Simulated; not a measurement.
# NaN: a trial structure relaxed

Aim: relax a trial structure of NaN and see where it ends.

Method: DFT PBE, scalar-relativistic, plane waves, PAW.

### 1 The starting structure

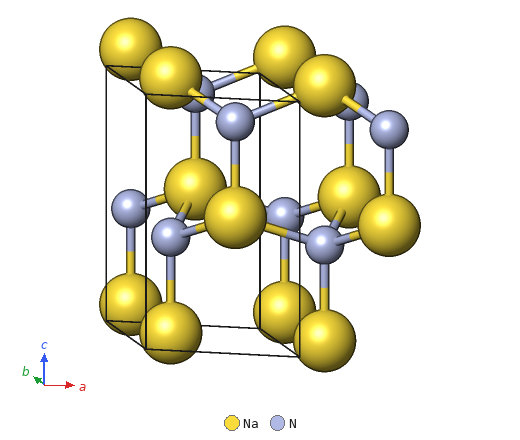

Start, viewed slightly off an axis; sodium yellow, nitrogen light blue. 2×2×1 cells are drawn. Atoms on the faces are drawn again on the opposite ones.

As a file:

```xyz
4
Lattice="3.2834 0.0000 0.0000 -1.6417 2.8435 0.0000 0.0000 0.0000 5.3340" Properties=species:S:1:pos:R:3 pbc="T T T"
Na    0.0000    1.8957    0.0000
Na    1.6417    0.9478    2.6670
N     0.0000    1.8957    2.0002
N     1.6417    0.9478    4.6672
```

Recipe of the guess: species swapped into a database cell of GaN (P6_3mc, No. 186), with Na on the Ga sites. The dimensions are guesses.

### 2 A first look at the guess

Contents of input.yaml:

```yaml
crystal:
  lattice:
    - [3.28338559, 0.0, 0.0]
    - [-1.64169279, 2.84349533, 0.0]
    - [0.0, 0.0, 5.33395258]
  atoms:
    - { symbol: Na, position: [0.33333333, 0.66666667, 0.0] }
    - { symbol: Na, position: [0.66666667, 0.33333333, 0.5] }
    - { symbol: "N", position: [0.33333333, 0.66666667, 0.375] }
    - { symbol: "N", position: [0.66666667, 0.33333333, 0.875] }
basis:
  ecutwfc: 420
kpoints:
  mp_grid: { grid: [6, 6, 4] }
hamiltonian:
  xc: pbe
scf:
  occupations: { method: gaussian, width: 0.1 }
  lower_state_search: "off"
output:
  forces: true
  stress: true
  eigenvalues: true
```

Started as:

```sh
$ dft run input.yaml --threads 1 --pin off --max-ram 2048MiB --backend cpu --events-out ev --progress --plain --runs-dir out
```

Log, cut to the lines that bear on the results:

```text
Warning: RAYON_NUM_THREADS=1 ignored (pool sized by the plan → 1); use --threads N
[...]
Pseudopotentials: kind: paw
Pseudopotential: Na, paw, valence charge 9, recommended cutoff 420 eV (normal), Na.paw
Pseudopotential: N, paw, valence charge 5, recommended cutoff 420 eV (normal), N.paw
Functional definition: PBE
[...]
Crystal: 4 atoms, lattice volume = 49.799 Å³
Basis set: ecut = 420 eV, 989 PW (Γ), exchange–correlation on 48×48×72 points (8 copies of the dense FFT grid, shifted against one another)
Bands: 18, of which v1, the nominal top of the filled ones, is band 14 counted from 1 (13 counted from 0)
Symmetry: 12 space group operations
Space group: P63mc (ITA 186), of the structure as read, at distance tolerance 3.7e-5 Å
[...]
Entropy (-TS):   -0.044711 eV (-11.178 meV/atom)
Fermi energy:    3.670584 eV
[...]
--- Forces (eV/Å), atoms counted from 1 ---
  atom   1  Na     0.00000000    -0.00000000    -0.12714030
  atom   2  Na    -0.00000000     0.00000000    -0.12714030
  atom   3  N      0.00000000     0.00000000     0.12698449
  atom   4  N     -0.00000000     0.00000000     0.12698449
[...]
--- Stress (GPa, compression-positive) ---
       34.778109       0.000000       0.000000
        0.000000      34.778109      -0.000000
        0.000000      -0.000000      34.714441
  P = ⅓ Tr σ = 34.7569 GPa (347.569 kbar)
--- Band table (eV; the first three rows and the last of 21) ---
  k-point 0: bands = ["-45.0640", "-45.0457", "-17.2971", "-17.0036", "-17.0036", "-16.9681", "-16.9681", "-16.9656", "-9.0793", "-7.9906", "1.5460", "3.9090", "3.9090", "3.9789", "3.9789", "4.0109", "10.0105", "13.9806"]
[...]
```

Wall time 1.8 s (1 thread of Arm Neoverse V1, shared host); peak memory 0.28 GiB.

From the probe: pressure 34.8 GPa, largest force 0.13 eV/Å, gap on this mesh none (metal). A guess like this is first relaxed loosely on the coarse mesh.

### 3 Spin check on a coarse mesh

Changes to input.yaml since step 2:

```diff
@@ -8,4 +8,4 @@
     - { symbol: Na, position: [0.66666667, 0.33333333, 0.5] }
-    - { symbol: "N", position: [0.33333333, 0.66666667, 0.375] }
-    - { symbol: "N", position: [0.66666667, 0.33333333, 0.875] }
+    - { symbol: "N", position: [0.33333333, 0.66666667, 0.375], spin: 1.0 }
+    - { symbol: "N", position: [0.66666667, 0.33333333, 0.875], spin: 1.0 }
 basis:
@@ -23 +23,4 @@
   eigenvalues: true
+  populations: true
+magnetization:
+  spin_polarized: true
```

Started as:

```sh
$ dft run input.yaml --threads 1 --pin off --max-ram 2048MiB --backend cpu --events-out ev --progress --plain --runs-dir out
```

Log, cut to the lines that bear on the results:

```text
[...]
SCF converged after 11 iterations
Magnetization: 4.0000 μB (16.0000 up, 12.0000 down)
Absolute magnetization: 4.0302 μB (∫|ρ↑−ρ↓|, with the PAW one-centre terms)
Spin contamination: 0.0258 ħ² per cell (⟨S²⟩ above its minimum at these occupations)
[...]
  k-point 0 ↑: bands = ["-45.1588", "-45.1401", "-17.4210", "-17.1054", "-17.1054", "-17.0683", "-17.0683", "-17.0612", "-9.9885", "-8.9453", "0.8262", "2.9412", "2.9412", "2.9991", "2.9991", "3.0348", "9.7685", "13.6594", "15.4710"]
[...]
--- Löwdin populations: 4 sites ---
  site symbol       q [e]    m [muB]
     0     Na      8.2766    -0.0250
     1     Na      8.2766    -0.0250
     2      N      5.6910     2.0313
     3      N      5.6910     2.0313
  spilling = 0.002313 (of n_electrons = 28.000000)
```

Wall time 5.1 s (1 thread of Arm Neoverse V1, shared host); peak memory 0.29 GiB.

Per atom:

```csv
atom,moment in the atom's sphere (μB),Löwdin electrons
Na1,0.05,8.28
Na2,0.05,8.28
N3,1.52,5.69
N4,1.52,5.69
```

The same cell is solved with trial moments on N. The largest site moment that stays is 1.52 μB and the cell's total 4.00 μB. The workflow keeps spin only above 0.25 μB on a site, so spin is kept from here on.

(Continued in part 2 of 4.)
